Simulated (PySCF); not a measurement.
**C$_{2}$H$_{6}$ClNSi$_{2}$: NMR shielding calculation**

System: C$_{2}$H$_{6}$ClNSi$_{2}$, SMILES N#CC[SiH2][SiH2]Cl.
Method: GIAO WP04/pcSseg-1 NMR shielding, non-relativistic, gas phase (PySCF 2.14.0).

The geometry comes from this level: PBE0-D3(BJ)/def2-SVP. Figures and captions count atoms from 1; the log counts them from 0 in places.

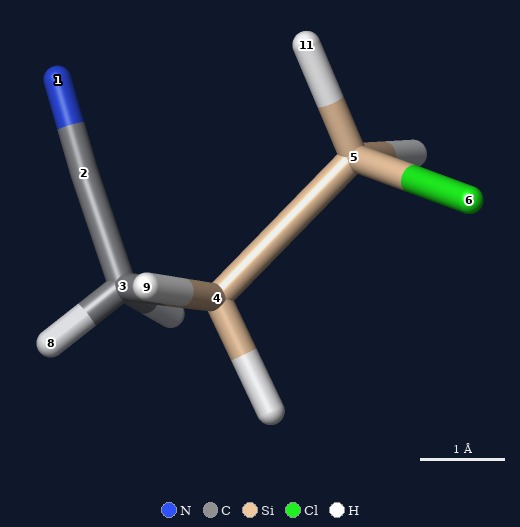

Figure 1. The structure as given in the input (stick view, seen at a tilt; atoms are numbered from 1 in the order of the input). Bond lengths as drawn: Cl–Si 2.08 Å, C–C 1.45 Å, C–H 1.10 Å, C–N 1.16 Å, C–Si 1.92 Å, H–Si 1.49 Å and Si–Si 2.34 Å.

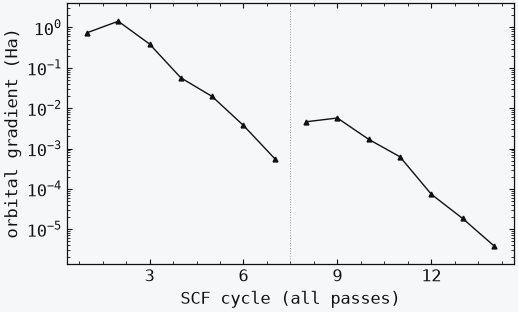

Figure 2. Convergence of the self-consistent field: orbital gradient against the SCF cycle. The dotted line marks the change from a coarse to the final integration grid. The first 7 cycles use a coarse grid, the final grid takes over at cycle 8, and the field converges after 14 cycles in all.

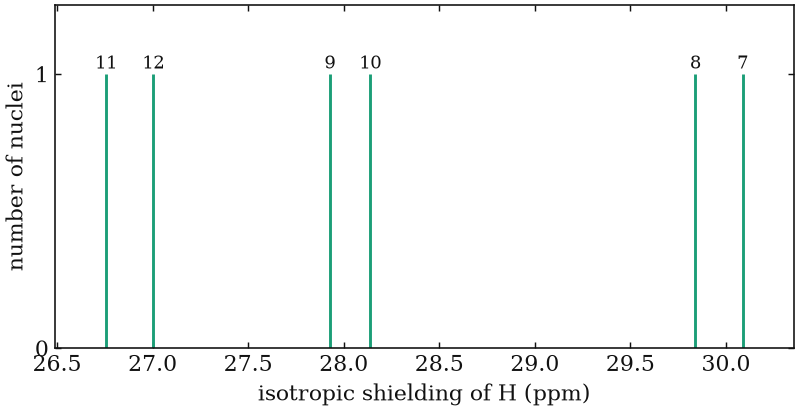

Figure 3. Isotropic shieldings of the hydrogen nuclei in this fixed geometry, labelled by atom number; shielding grows to the right, so chemical shift grows to the left. The least shielded is H11 (26.8 ppm), the most shielded H7 (30.1 ppm).

These pictures come from the run below.

### The input
```
{"job": {"kind": "nmr", "xc": "WP04", "basis": "pcSseg-1", "pop": false}, "charge": 0, "multiplicity": 1}
N     -0.067435     2.391555    -1.066808
C      0.200421     1.297286    -0.796059
C      0.614381    -0.047068    -0.452495
Si     2.378224    -0.062597     0.297954
Si     3.838051     1.189616    -1.041101
Cl     5.753737     0.752187    -0.362627
H      0.608218    -0.674866    -1.358549
H     -0.097005    -0.492078     0.261740
H      2.327614     0.515668     1.673112
H      2.829364    -1.484241     0.370868
H      3.600923     2.653743    -0.911086
H      3.737415     0.787507    -2.474297
```

The first line tells a small driver script what to run in PySCF; the rest is the geometry in Å.

Launch command:
```bash
OMP_NUM_THREADS=1 python <driver script> task.json out
```

### What the program printed
```
coarse grid: 11832 points
cycle   1  E = -1187.4414514933  dE =  3.174e-01  |g| = 7.395e-01  |ddm| = 3.253e+00
cycle   2  E = -1187.0661314413  dE =  3.753e-01  |g| = 1.430e+00  |ddm| = 1.931e+00
cycle   3  E = -1187.5299484674  dE = -4.638e-01  |g| = 3.893e-01  |ddm| = 1.408e+00
cycle   4  E = -1187.5637193186  dE = -3.377e-02  |g| = 5.661e-02  |ddm| = 2.864e-01
cycle   5  E = -1187.5644305434  dE = -7.112e-04  |g| = 1.952e-02  |ddm| = 7.435e-02
cycle   6  E = -1187.5645236422  dE = -9.310e-05  |g| = 3.739e-03  |ddm| = 2.288e-02
cycle   7  E = -1187.5645275434  dE = -3.901e-06  |g| = 5.613e-04  |ddm| = 4.966e-03
final grid: 101240 points
cycle   8  E = -1187.6041778395  dE = -1.912e-05  |g| = 4.607e-03  |ddm| = 1.910e-02
cycle   9  E = -1187.6041745924  dE =  3.247e-06  |g| = 5.710e-03  |ddm| = 9.102e-03
cycle  10  E = -1187.6041824820  dE = -7.890e-06  |g| = 1.692e-03  |ddm| = 5.421e-03
cycle  11  E = -1187.6041830243  dE = -5.423e-07  |g| = 6.242e-04  |ddm| = 1.399e-03
cycle  12  E = -1187.6041831033  dE = -7.894e-08  |g| = 7.384e-05  |ddm| = 3.914e-04
cycle  13  E = -1187.6041831046  dE = -1.323e-09  |g| = 1.852e-05  |ddm| = 8.490e-05
cycle  14  E = -1187.6041831047  dE = -8.276e-11  |g| = 3.892e-06  |ddm| = 2.145e-05
converged SCF energy = -1187.6041831047

GIAO shielding tensors (ppm)
atom      isotropic    diamagn.    paramagn.     s11        s22        s33       span
  0 N      -43.527     341.141    -384.668   -225.469   -206.605    301.493    526.961
  1 C       54.576     264.171    -209.595    -67.997    -59.752    291.477    359.474
  2 C      173.141     256.678     -83.536    163.572    166.074    189.777     26.205
  3 Si     390.185     881.428    -491.243    366.655    381.750    422.150     55.495
  4 Si     353.321     877.775    -524.453    306.413    334.499    419.052    112.639
  5 Cl    1018.722    1148.192    -129.471    973.787   1033.601   1048.777     74.990
  6 H       30.087      31.301      -1.213     26.104     28.204     35.954      9.850
  7 H       29.840      33.534      -3.694     25.142     27.894     36.485     11.342
  8 H       27.928      29.292      -1.364     24.627     26.888     32.269      7.642
  9 H       28.139      28.867      -0.728     24.796     26.966     32.654      7.858
 10 H       26.757      27.620      -0.863     22.729     26.207     31.334      8.605
 11 H       27.004      27.745      -0.741     23.014     26.362     31.636      8.622
```

### Summary

| quantity | value |
| --- | --- |
| outcome | converged |
| total energy | −1187.604183 hartree |
| HOMO | −9.65 eV |
| LUMO | −2.68 eV |
| dipole moment | 3.35 D |
| isotropic shielding, N | −43.5 ppm |
| isotropic shielding, C | 54.6 to 173.1 ppm |
| isotropic shielding, Si | 353.3 to 390.2 ppm |
| isotropic shielding, Cl | 1018.7 ppm |
| isotropic shielding, H | 26.8 to 30.1 ppm |
| hardware | 1 CPU thread, shared host |
| wall time | 15 s |
| peak memory | 0.86 GiB |

Hardware used: one thread of Arm Neoverse V1. The machine was shared with other jobs.
